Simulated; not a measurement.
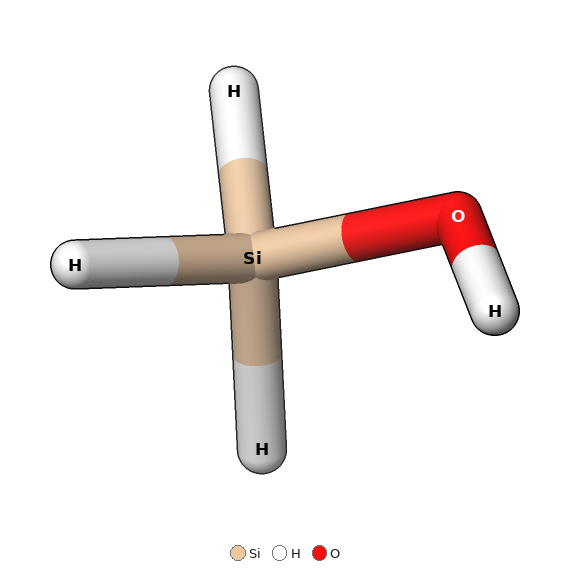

Stick drawing of a structure.

Describe the molecule.

Formula H4OSi. The point group is Cs. Coordination: 1 Si tetrahedral; 1 O bent.

The parts below concern this one geometry. Atoms keep their numbers from picture to picture. The computed structure is the end point of a PBE0-D4/def2-TZVP optimisation.

## Shape

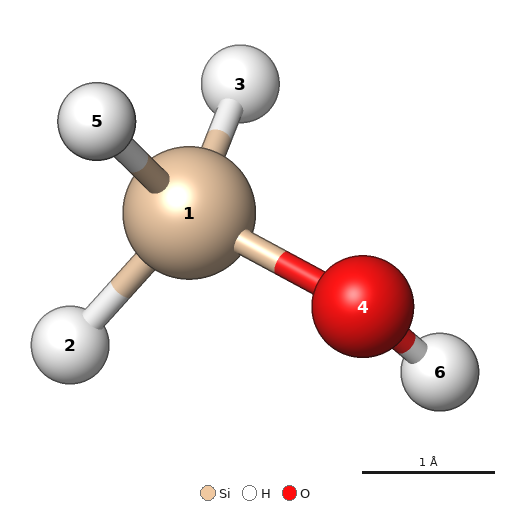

Numbered structure.

Give the bond lengths.

| bond | length (Å) |
| --- | --- |
| Si1–H2 | 1.489 |
| Si1–H3 | 1.489 |
| Si1–O4 | 1.648 |
| Si1–H5 | 1.480 |
| O4–H6 | 0.957 |

## Vibrations

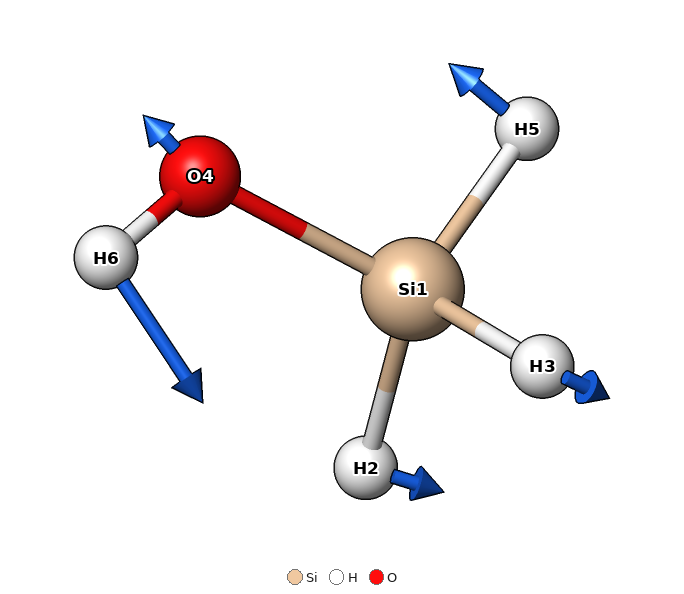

The arrows show one normal mode. Harmonic vibrations computed with RKS PBE0-D4/def2-TZVP at a stationary point of the same level.

Estimate its harmonic wavenumber.

848 cm⁻¹; it is mode 4 of 12 counted from the lowest.

## Electronic properties

Method: RKS PBE0-D4/def2-TZVPP.

Estimate the LUMO energy (Kohn–Sham orbital).

0.04 eV.

Estimate the HOMO energy (Kohn–Sham orbital).

−8.73 eV.

## Charges

The questions are on Mulliken charges. Level of theory: RKS PBE0-D4/def2-TZVP.

Give the Mulliken charges atom by atom.

| atom | value (e) |
| --- | --- |
| Si1 | 0.33 |
| H2 | −0.05 |
| H3 | −0.05 |
| O4 | −0.53 |
| H5 | −0.03 |
| H6 | 0.32 |

## Dipole moment

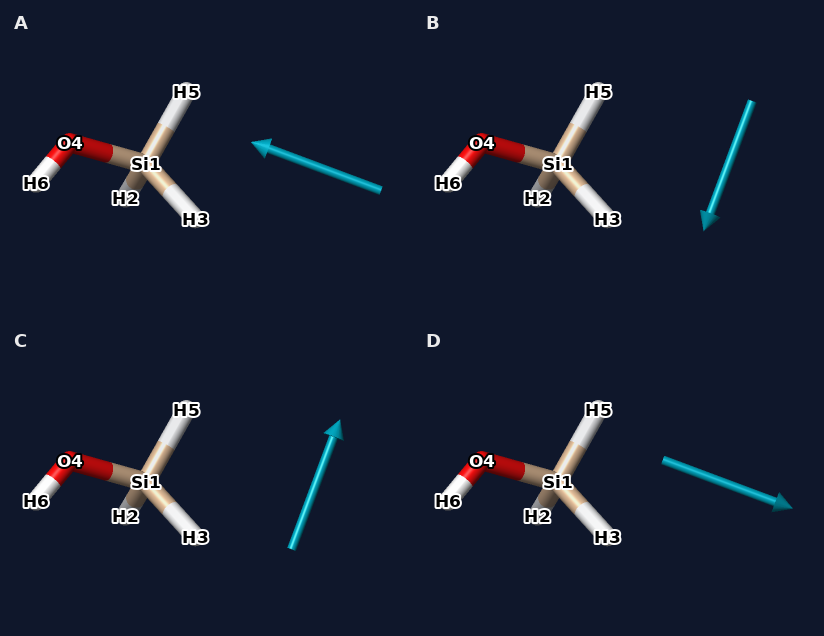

The same molecule four times, each with an arrow. Level of theory: RKS PBE0-D4/def2-TZVP.

Which arrow points along the dipole moment, from the negative to the positive end?

B. The dipole moment is 1.36 D; it points from the side of H5 to the side of H6 (the outermost atoms at the two ends).

Mulliken values depend strongly on the basis set and can even reverse the polarity of a bond.

Wall time of the runs with 6 atoms in the input: PBE0-D4/def2-TZVPP, 0.95 s; PBE0-D4/def2-TZVP relaxation, 4.9 s; PBE0-D4/def2-TZVP vibrational analysis, 20 s. They ran on 2 threads (processor not recorded). Launch command: `dft run in.yaml --threads 2 --pin off --events-out ev --progress --plain --max-ram 4352MiB`. This isn't a like-for-like benchmark. The program was a development build.
